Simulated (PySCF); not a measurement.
# C$_{3}$H$_{5}$F$_{3}$S: NMR shielding calculation

- system: C$_{3}$H$_{5}$F$_{3}$S
- method: GIAO HF/pcSseg-1 NMR shielding, non-relativistic, IEF-PCM dichloromethane (PySCF 2.14.0)

The geometry comes from this level: GFN2-xTB. It belongs to a series of runs on one base structure; here: solvent dichloromethane; HF/pcSseg-1. Figures and captions count atoms from 1; the log counts them from 0 in places.

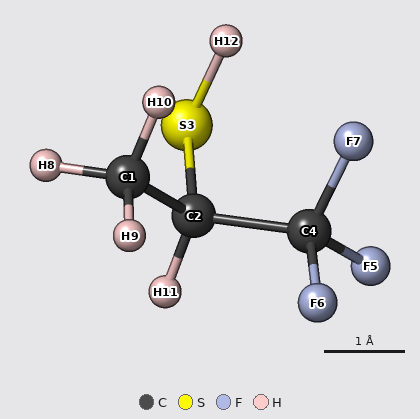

**Figure 1.** The input geometry (ball-and-stick view, seen at a tilt; atoms are numbered from 1 in the order of the input). Bond lengths as drawn: C–C 1.52 Å, C–F 1.34 Å, C–H 1.09 Å, C–S 1.83 Å and H–S 1.33 Å.

Key numbers

```csv
quantity,value
outcome,converged
total energy,−812.302821 hartree
HOMO,−10.30 eV
LUMO,4.19 eV
dipole moment,2.70 D
"isotropic shielding, C",74.9 to 172.9 ppm
"isotropic shielding, S",614.0 ppm
"isotropic shielding, F",298.1 to 312.9 ppm
"isotropic shielding, H",28.9 to 30.5 ppm
hardware,"1 CPU thread, shared host"
wall time,7.7 s
peak memory,0.76 GiB
```

Remarks

Settings chosen away from the usual ones: solvent dichloromethane; HF/pcSseg-1.

Input file
```
{"job": {"kind": "nmr", "xc": "HF", "basis": "pcSseg-1", "solvent": "dichloromethane", "pop": true}, "charge": 0, "multiplicity": 1}
C     -1.127290    -0.682026     0.287716
C     -0.058125    -0.044768    -0.586228
S     -0.526503     1.634448    -1.145334
C      1.275483     0.011105     0.148118
F      2.254849     0.550939    -0.582097
F      1.690767    -1.219553     0.494080
F      1.202108     0.718478     1.286211
H     -2.073098    -0.698668    -0.246988
H     -0.844880    -1.702236     0.541302
H     -1.253077    -0.114383     1.208328
H      0.101187    -0.614332    -1.505367
H     -0.640224     2.160309     0.074233
```

The first line tells a small driver script what to run in PySCF; the rest is the geometry in Å.

Launch command:
```bash
OMP_NUM_THREADS=1 python <driver script> task.json out
```

What the program printed
```
final grid: 107048 points
cycle   1  E = -812.0973384703  dE =  1.309e+00  |g| = 9.655e-01  |ddm| = 2.900e+00
cycle   2  E = -812.2425045438  dE = -1.452e-01  |g| = 5.978e-01  |ddm| = 9.015e-01
cycle   3  E = -812.3008435715  dE = -5.834e-02  |g| = 7.170e-02  |ddm| = 3.291e-01
cycle   4  E = -812.3026551064  dE = -1.812e-03  |g| = 2.140e-02  |ddm| = 8.966e-02
cycle   5  E = -812.3028098824  dE = -1.548e-04  |g| = 4.295e-03  |ddm| = 2.955e-02
cycle   6  E = -812.3028198909  dE = -1.001e-05  |g| = 1.083e-03  |ddm| = 8.595e-03
cycle   7  E = -812.3028205911  dE = -7.002e-07  |g| = 3.455e-04  |ddm| = 2.393e-03
cycle   8  E = -812.3028206584  dE = -6.731e-08  |g| = 1.123e-04  |ddm| = 7.780e-04
cycle   9  E = -812.3028206659  dE = -7.499e-09  |g| = 3.654e-05  |ddm| = 2.584e-04
cycle  10  E = -812.3028206668  dE = -8.724e-10  |g| = 1.190e-05  |ddm| = 1.009e-04
converged SCF energy = -812.3028206668

GIAO shielding tensors (ppm)
atom      isotropic    diamagn.    paramagn.     s11        s22        s33       span
  0 C      172.944     245.566     -72.622    156.530    168.340    193.962     37.432
  1 C      154.113     247.991     -93.878    140.553    154.765    167.021     26.468
  2 S      614.050    1054.341    -440.291    435.705    561.100    845.345    409.640
  3 C       74.889     239.131    -164.242     65.417     69.105     90.145     24.727
  4 F      298.058     472.283    -174.225    214.481    301.215    378.479    163.998
  5 F      301.831     474.141    -172.310    211.393    311.434    382.665    171.272
  6 F      312.950     474.952    -162.002    228.624    326.375    383.850    155.226
  7 H       30.270      29.152       1.118     25.163     28.144     37.504     12.342
  8 H       30.216      29.344       0.871     24.300     28.222     38.125     13.825
  9 H       30.546      29.886       0.660     26.596     29.187     35.855      9.259
 10 H       28.924      29.799      -0.875     25.397     26.210     35.166      9.769
 11 H       29.326      29.493      -0.167     22.252     27.568     38.159     15.907
```

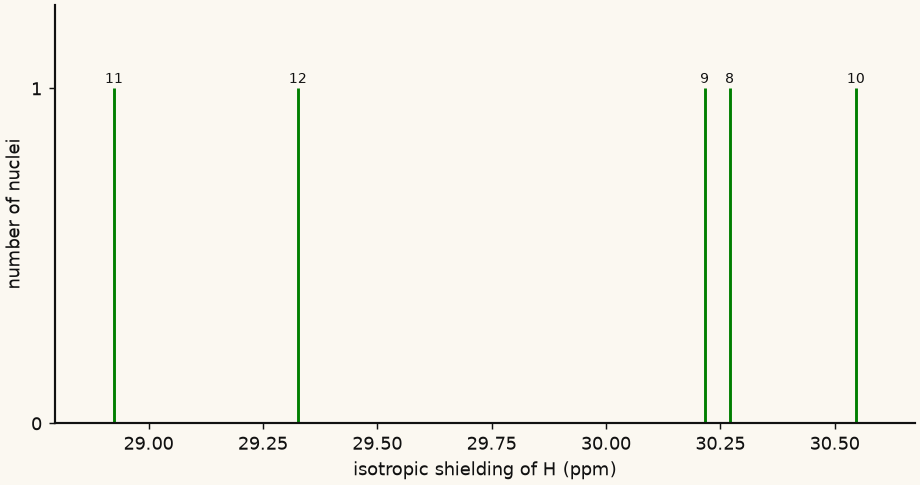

**Figure 2.** Isotropic shieldings of the hydrogen nuclei in this fixed geometry, labelled by atom number; shielding grows to the right, so chemical shift grows to the left. The least shielded is H11 (28.9 ppm), the most shielded H10 (30.5 ppm).

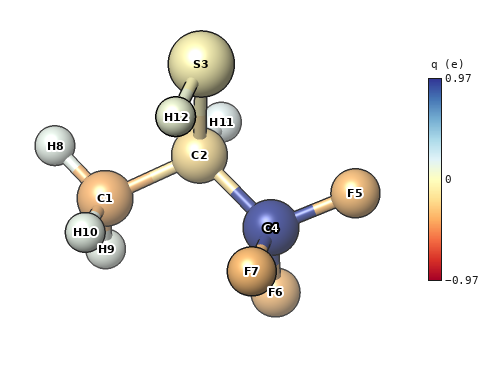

**Figure 3.** IAO charges, as the colour of each atom (ball-and-stick view, seen at a tilt; atoms are numbered from 1 in the order of the input). By element: C −0.37 to +0.93, S −0.05, F −0.34 to −0.33 and H +0.09 to +0.18 e.

Hardware: one thread of Arm Neoverse V1. The machine was shared with other jobs.
